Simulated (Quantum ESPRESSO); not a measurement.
# 1T-ZrS2, 2 layers, AA stacking, stepped through biaxial strain, part 2 of 7

Wanted: a table for 1T-ZrS2, 2 layers, AA stacking against biaxial strain, and what can be fitted to it.

Quantum ESPRESSO 7.5; plane-wave DFT, PBE, GBRV ultrasoft pseudopotentials.

So far. Step 2 (Variable-cell relaxation of the reference):  The last row is no step: it is a fresh SCF in the final cell with a new plane-wave basis, +0 meV from the row before.

## (3) Relaxation with pw.x, -4 %

Level of this step: plane-wave DFT, PBE-D3(BJ), GBRV ultrasoft pseudopotentials (Quantum ESPRESSO).

Contents of m0.relax.in:

```
&control
  prefix = 'm0.relax'
  outdir = './out'
  pseudo_dir = './pseudo'
  nstep = 40
  forc_conv_thr = 0.0003
  calculation = 'relax'
  tstress = .true.
/
&system
  ibrav = 0
  nat = 6
  ntyp = 2
  ecutwfc = 50
  ecutrho = 250
  vdw_corr = 'grimme-d3'
  dftd3_version = 4
  occupations = 'smearing'
  smearing = 'fd'
  degauss = 0.002
/
&electrons
  conv_thr = 1e-09
  mixing_beta = 0.4
  electron_maxstep = 120
  mixing_mode = 'plain'
/
&ions
/
ATOMIC_SPECIES
  S   32.0600  s_pbe_v1.4.uspp.F.UPF
  Zr  91.2240  zr_pbe_v1.uspp.F.UPF
CELL_PARAMETERS angstrom
  3.49769101824000 0.00000000000000 0.00000000000000
  -1.74884550912000 3.02908927680000 0.00000000000000
  0.00000000000000 0.00000000000000 24.50160826000000
ATOMIC_POSITIONS crystal
  S   0.666666666700 0.333333333300 0.322808680200
  Zr  0.000000000000 0.000000000000 0.382400058200
  S   0.333333333300 0.666666666700 0.441873952800
  S   0.666666666700 0.333333333300 0.558126047200
  Zr  0.000000000000 0.000000000000 0.617599941800
  S   0.333333333300 0.666666666700 0.677191319800
K_POINTS automatic
  12 12 1 0 0 0
```

Command:

```bash
> OMP_NUM_THREADS=1 mpirun -n 4 pw.x -nk 4 -in m0.relax.in > m0.relax.out
```

The program printed:

```text
[banner, memory and clock lines left out]
Program PWSCF v.7.5 starts
[citation notice left out]

[...]
Message from routine setup:
[...]
bravais-lattice index     =            0
     lattice parameter (alat)  =       6.6097  a.u.
     unit-cell volume          =    1751.8008 (a.u.)^3
     number of atoms/cell      =            6
     number of atomic types    =            2
     number of electrons       =        48.00
     number of Kohn-Sham states=           29
     kinetic-energy cutoff     =      50.0000  Ry
     charge density cutoff     =     250.0000  Ry
     scf convergence threshold =      1.0E-09
     mixing beta               =       0.4000
     number of iterations used =            8  plain     mixing
     energy convergence thresh.=      1.0E-04
     force convergence thresh. =      3.0E-04
     Exchange-correlation= SLA  PW   PBE  PBE
                           (   1   4   3   4   0   0   0)
     nstep                     =           40

[...]
PseudoPot. # 1 for S  read from file:
     ./pseudo/s_pbe_v1.4.uspp.F.UPF
     Pseudo is Ultrasoft + core correction, Zval =  6.0
     Generated by new atomic code, or converted to UPF format
     Using radial grid of  907 points,  6 beta functions with:
                l(1) =   0
                l(2) =   0
                l(3) =   1
                l(4) =   1
                l(5) =   2
                l(6) =   2
     Q(r) pseudized with  8 coefficients,  rinner =    1.300   1.300   1.300
                                                       1.300   1.300

     PseudoPot. # 2 for Zr read from file:
     ./pseudo/zr_pbe_v1.uspp.F.UPF
     Pseudo is Ultrasoft + core correction, Zval = 12.0
     Generated by new atomic code, or converted to UPF format
     Using radial grid of  887 points,  6 beta functions with:
                l(1) =   0
                l(2) =   0
                l(3) =   1
                l(4) =   1
                l(5) =   2
                l(6) =   2
     Q(r) pseudized with  6 coefficients,  rinner =    1.200   1.200   1.200
                                                       1.200   1.200

     atomic species   valence    mass     pseudopotential
     S                 6.00    32.06000     S ( 1.00)
     Zr               12.00    91.22400     Zr( 1.00)

     12 Sym. Ops., with inversion, found

[...]
number of k points=    19  Fermi-Dirac smearing, width (Ry)=  0.0020
[...]
Dense  grid:   116837 G-vectors     FFT dimensions: (  36,  36, 240)

     Smooth grid:    83711 G-vectors     FFT dimensions: (  30,  30, 216)

     Check: negative core charge=   -0.000001

     Initial potential from superposition of free atoms

     starting charge      47.9956, renormalised to      48.0000

     negative rho (up, down):  1.223E-01 0.000E+00
     Starting wfcs are   42 randomized atomic wfcs

     per-process dynamical memory:   107.2 Mb

     Self-consistent Calculation

     iteration #  1     ecut=    50.00 Ry     beta= 0.40
     Davidson diagonalization with overlap
     ethr =  1.00E-02,  avg # of iterations =  2.0

     Threshold (ethr) on eigenvalues was too large:
     Diagonalizing with lowered threshold

     Davidson diagonalization with overlap
     ethr =  6.44E-04,  avg # of iterations =  1.5

     negative rho (up, down):  1.248E-01 0.000E+00

     total energy              =    -295.44407482 Ry
     estimated scf accuracy    <       0.32903613 Ry

     iteration #  2     ecut=    50.00 Ry     beta= 0.40
[...]
negative rho (up, down):  1.271E-01 0.000E+00

[...]
total energy              =    -295.47333011 Ry
     estimated scf accuracy    <       0.03901818 Ry

     iteration #  3     ecut=    50.00 Ry     beta= 0.40
[...]
negative rho (up, down):  1.278E-01 0.000E+00

[...]
total energy              =    -295.48400110 Ry
     estimated scf accuracy    <       0.01036847 Ry

     iteration #  4     ecut=    50.00 Ry     beta= 0.40
[...]
negative rho (up, down):  1.284E-01 0.000E+00

[...]
total energy              =    -295.48505676 Ry
     estimated scf accuracy    <       0.00356515 Ry

     iteration #  5     ecut=    50.00 Ry     beta= 0.40
[...]
negative rho (up, down):  1.290E-01 0.000E+00

[...]
total energy              =    -295.48538948 Ry
     estimated scf accuracy    <       0.00519463 Ry

     iteration #  6     ecut=    50.00 Ry     beta= 0.40
[...]
negative rho (up, down):  1.290E-01 0.000E+00

[...]
total energy              =    -295.48568335 Ry
     estimated scf accuracy    <       0.00081611 Ry

[...]
iteration # 11     ecut=    50.00 Ry     beta= 0.40
[...]
negative rho (up, down):  1.289E-01 0.000E+00

[...]
total energy              =    -295.48582985 Ry
     estimated scf accuracy    <       0.00000004 Ry

     iteration # 12     ecut=    50.00 Ry     beta= 0.40
[...]
negative rho (up, down):  1.289E-01 0.000E+00

[...]
total energy              =    -295.48582986 Ry
     estimated scf accuracy    <       0.00000002 Ry

     iteration # 13     ecut=    50.00 Ry     beta= 0.40
[...]
negative rho (up, down):  1.289E-01 0.000E+00

[...]
total energy              =    -295.48582987 Ry
     estimated scf accuracy    <          1.5E-09 Ry

     iteration # 14     ecut=    50.00 Ry     beta= 0.40
[...]
negative rho (up, down):  1.289E-01 0.000E+00

[...]
End of self-consistent calculation

          k = 0.0000 0.0000 0.0000 ( 10515 PWs)   bands (ev):

   -47.8506 -47.8506 -26.0193 -26.0187 -25.7752 -25.7752 -25.7752 -25.7752
   -12.3094 -12.1109 -11.0137 -10.7431  -3.9449  -3.2595  -2.0692  -2.0692
    -2.0441  -2.0441  -0.9270   0.1322   0.7264   0.7264   0.8160   0.8160
     2.4206   2.4206   2.4440   2.4440   3.0915

          k = 0.0000 0.0962 0.0000 ( 10503 PWs)   bands (ev):

   -47.8481 -47.8481 -26.0123 -26.0117 -25.8059 -25.8058 -25.7816 -25.7816
   -12.2206 -12.0223 -11.0180 -10.7603  -3.8420  -3.1694  -2.3450  -2.2108
    -2.0238  -1.9928  -0.5986   0.1191   0.2546   0.3197   0.4712   0.5740
[...]
atom    5 type  2   force =     0.00000000   -0.00000000   -0.00039350
     atom    6 type  1   force =     0.00000000    0.00000000    0.03470086

     Total force =     0.069624     Total SCF correction =     0.000058

     Computing stress (Cartesian axis) and pressure

     negative rho (up, down):  1.289E-01 0.000E+00
          total   stress  (Ry/bohr**3)                   (kbar)     P=       46.45
   0.00036627  -0.00000000   0.00000000           53.88       -0.00        0.00
   0.00000000   0.00036627   0.00000000            0.00       53.88        0.00
   0.00000000  -0.00000000   0.00021478            0.00       -0.00       31.60

     BFGS Geometry Optimization
     Energy error            =      4.8E-03 Ry
     Gradient error          =      3.5E-02 Ry/Bohr

     number of scf cycles    =   1
     number of bfgs steps    =   0

     energy             new  =    -295.4858298650 Ry

     new trust radius        =       0.0349201312 bohr
     new conv_thr            =       0.0000000010 Ry

ATOMIC_POSITIONS (crystal)
S                0.6666666667        0.3333333333        0.3220592231
Zr               0.0000000000        0.0000000000        0.3824085568
S                0.3333333333        0.6666666667        0.4426281456
S                0.6666666667        0.3333333333        0.5573718544
Zr              -0.0000000000       -0.0000000000        0.6175914432
S                0.3333333333        0.6666666667        0.6779407769

[...]
NEW-OLD atomic charge density approx. for the potential

     Check: negative core charge=   -0.000001

     negative rho (up, down):  1.289E-01 0.000E+00

     per-process dynamical memory:   121.2 Mb

[...]
!    total energy              =    -295.48997409 Ry
[...]
Total force =     0.049475     Total SCF correction =     0.000090
[...]
number of bfgs steps    =   1
[...]
energy             new  =    -295.4899740918 Ry
[...]
new trust radius        =       0.0384121444 bohr
[...]
!    total energy              =    -295.49292607 Ry
[...]
Total force =     0.027753     Total SCF correction =     0.000056
[...]
number of bfgs steps    =   2
[...]
energy             new  =    -295.4929260716 Ry
[...]
new trust radius        =       0.0496224113 bohr
[...]
!    total energy              =    -295.49430817 Ry
[...]
Total force =     0.001622     Total SCF correction =     0.000069
[...]
number of bfgs steps    =   3
[...]
energy             new  =    -295.4943081689 Ry
[...]
new trust radius        =       0.0018376321 bohr
[...]
!    total energy              =    -295.49431123 Ry
[...]
Total force =     0.001468     Total SCF correction =     0.000010
[...]
number of bfgs steps    =   4
[...]
energy             new  =    -295.4943112257 Ry
[...]
new trust radius        =       0.0020213953 bohr
[...]
!    total energy              =    -295.49431502 Ry
[...]
Total force =     0.001524     Total SCF correction =     0.000003
[...]
number of bfgs steps    =   5
[...]
energy             new  =    -295.4943150219 Ry
[...]
new trust radius        =       0.0030320929 bohr
[...]
!    total energy              =    -295.49432141 Ry
[...]
Total force =     0.001688     Total SCF correction =     0.000014
[...]
number of bfgs steps    =   6
[...]
energy             new  =    -295.4943214099 Ry
[...]
new trust radius        =       0.0045481393 bohr
[...]
!    total energy              =    -295.49433144 Ry
[...]
Total force =     0.001925     Total SCF correction =     0.000005
[...]
number of bfgs steps    =   7
[...]
energy             new  =    -295.4943314379 Ry
[...]
new trust radius        =       0.0068222090 bohr
[...]
iteration # 10     ecut=    50.00 Ry     beta= 0.40
[...]
negative rho (up, down):  1.297E-01 0.000E+00

[...]
End of self-consistent calculation

          k = 0.0000 0.0000 0.0000 ( 10515 PWs)   bands (ev):

   -47.9590 -47.9589 -26.0807 -26.0801 -25.8582 -25.8582 -25.8582 -25.8582
   -12.2081 -11.9451 -11.0573 -10.7407  -3.9110  -3.1519  -1.7500  -1.7500
    -1.7150  -1.7150  -0.9994   0.1545   0.7870   0.7870   0.9016   0.9016
     2.4714   2.4714   2.4973   2.4973   2.8190

          k = 0.0000 0.0962 0.0000 ( 10503 PWs)   bands (ev):

   -47.9566 -47.9566 -26.0743 -26.0736 -25.8869 -25.8869 -25.8643 -25.8643
   -12.1247 -11.8618 -11.0513 -10.7495  -3.8083  -3.0619  -2.0907  -1.9101
    -1.7122  -1.6692  -0.6254   0.1424   0.3362   0.3703   0.5446   0.6738
     2.5063   2.5155   2.7497   2.7747   2.9619

[...]
the Fermi energy is     1.1173 ev

!    total energy              =    -295.49434637 Ry
     estimated scf accuracy    <          3.1E-12 Ry
     smearing contrib. (-TS)   =      -0.00000038 Ry
     internal energy E=F+TS    =    -295.49434599 Ry

     The total energy is F=E-TS. E is the sum of the following terms:
     one-electron contribution =   -1913.58896653 Ry
     hartree contribution      =     962.30828081 Ry
     xc contribution           =     -69.57795479 Ry
     ewald contribution        =     725.50286176 Ry
     DFT-D3 Dispersion         =      -0.13856724 Ry

     convergence has been achieved in  10 iterations

     negative rho (up, down):  1.297E-01 0.000E+00

     Forces acting on atoms (cartesian axes, Ry/au):

     atom    1 type  1   force =     0.00000000    0.00000000    0.00031753
     atom    2 type  2   force =     0.00000000   -0.00000000   -0.00032214
     atom    3 type  1   force =     0.00000000    0.00000000   -0.00149247
     atom    4 type  1   force =     0.00000000    0.00000000    0.00149247
     atom    5 type  2   force =     0.00000000   -0.00000000    0.00032214
     atom    6 type  1   force =    -0.00000000   -0.00000000   -0.00031753

     Total force =     0.002205     Total SCF correction =     0.000005

     Computing stress (Cartesian axis) and pressure

     negative rho (up, down):  1.297E-01 0.000E+00
          total   stress  (Ry/bohr**3)                   (kbar)     P=       23.71
   0.00024027   0.00000000   0.00000000           35.34        0.00        0.00
   0.00000000   0.00024027   0.00000000            0.00       35.34        0.00
  -0.00000000   0.00000000   0.00000306           -0.00        0.00        0.45

     Energy error            =      1.5E-05 Ry
     Gradient error          =      1.5E-03 Ry/Bohr

     number of scf cycles    =   9
     number of bfgs steps    =   8

     energy             old  =    -295.4943314379 Ry
     energy             new  =    -295.4943463734 Ry

     CASE: energy            _new < energy            _old

     new trust radius        =       0.0102333135 bohr
     new conv_thr            =            1.0E-11 Ry

ATOMIC_POSITIONS (crystal)
S                0.6666666667        0.3333333333        0.3195424630
Zr               0.0000000000        0.0000000000        0.3819011715
S                0.3333333333        0.6666666667        0.4441407561
S                0.6666666667        0.3333333333        0.5558592439
Zr              -0.0000000000       -0.0000000000        0.6180988285
S                0.3333333333        0.6666666667        0.6804575370

     XML data fil
```

The job ended after 11 min (4 MPI ranks of Arm Neoverse V1, shared host; peak memory 0.99 GiB).

Step by step:

```tsv
step	energy less that of the first step (eV)	largest force (eV/Å)
1	0.0000	0.8978
2	-0.0564	0.6384
3	-0.0965	0.3643
4	-0.1154	0.0231
5	-0.1154	0.0159
6	-0.1154	0.0214
7	-0.1155	0.0274
8	-0.1157	0.0331
9	-0.1159	0.0384
10	-0.1162	0.0422
11	-0.1165	0.0424
12	-0.1169	0.0340
13	-0.1170	0.0204
14	-0.1170	0.0083
15	-0.1170	0.0010
```

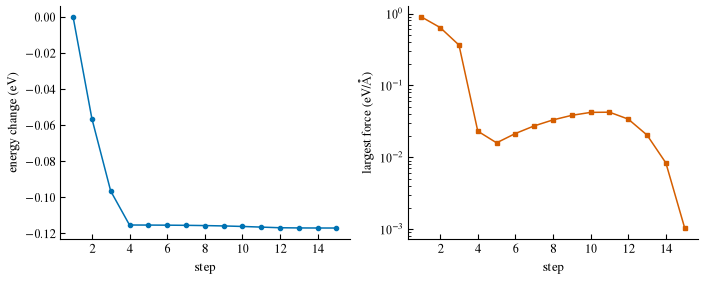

Energy and largest force along the relaxation.

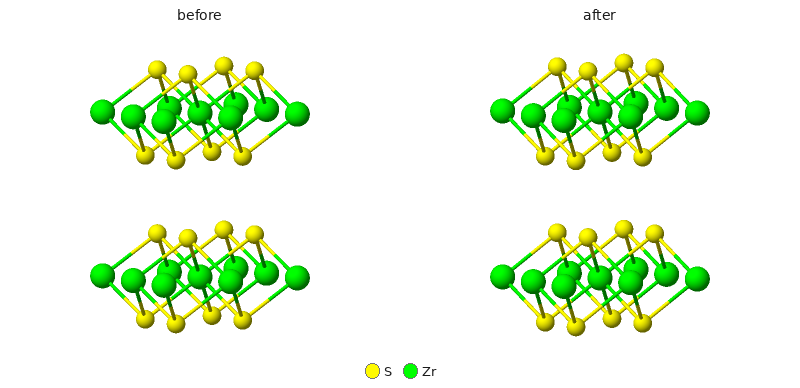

Before and after, at one scale.

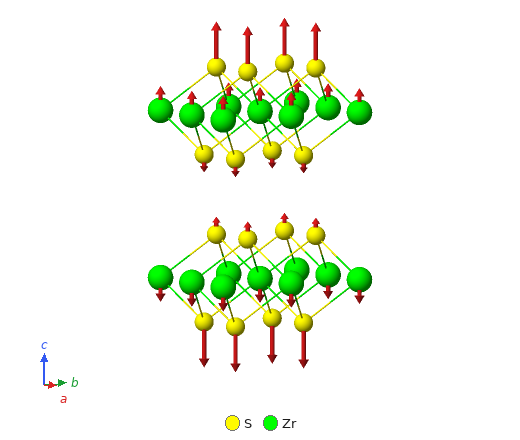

Displacements in the relaxation, exaggerated; the longest in the cell stands for 0.11 Å. 2×2×1 cells are drawn. Some periodic images of atoms are drawn too.

The atoms that moved most (Å):

```tsv
atom	dx	dy	dz	length
S1	0.000	0.000	-0.106	0.106
S6	0.000	0.000	0.106	0.106
Zr2	0.000	0.000	-0.039	0.039
Zr5	0.000	0.000	0.039	0.039
S3	0.000	0.000	0.028	0.028
S4	0.000	0.000	-0.028	0.028
```

Final coordinates:

```xyz
6
Lattice="3.4977 0.0000 0.0000 -1.7488 3.0291 0.0000 0.0000 0.0000 24.5016" Properties=species:S:1:pos:R:3
S     1.7488    1.0097    7.8037
Zr    0.0000    0.0000    9.3307
S     0.0000    2.0194   10.8544
S     1.7488    1.0097   13.6472
Zr    0.0000    0.0000   15.1709
S     0.0000    2.0194   16.6979
```

The relaxation lowers the energy by 20 meV an atom.

Numbers from this step:

| Property | Result |
| --- | --- |
| free energy | -4020.4066 eV |
| Fermi energy | 1.117 eV |

(Part 2 of 7 ends here.)

[Logs are printed without paths, hosts, clocks, repeated set-up lines and the standing remarks that a program may print on its own settings, such as how far it seeks lower states.]

[Hosts, paths, dates, database ids (printed as entryN), source tags and the programs' standing remarks are cut or masked in the printed files.]

[Maps of the electrostatic potential energy from the unnamed code leave out the sawtooth potential of an applied field or a dipole correction, so their vacuum need not be flat; planar profiles and work functions include it.]
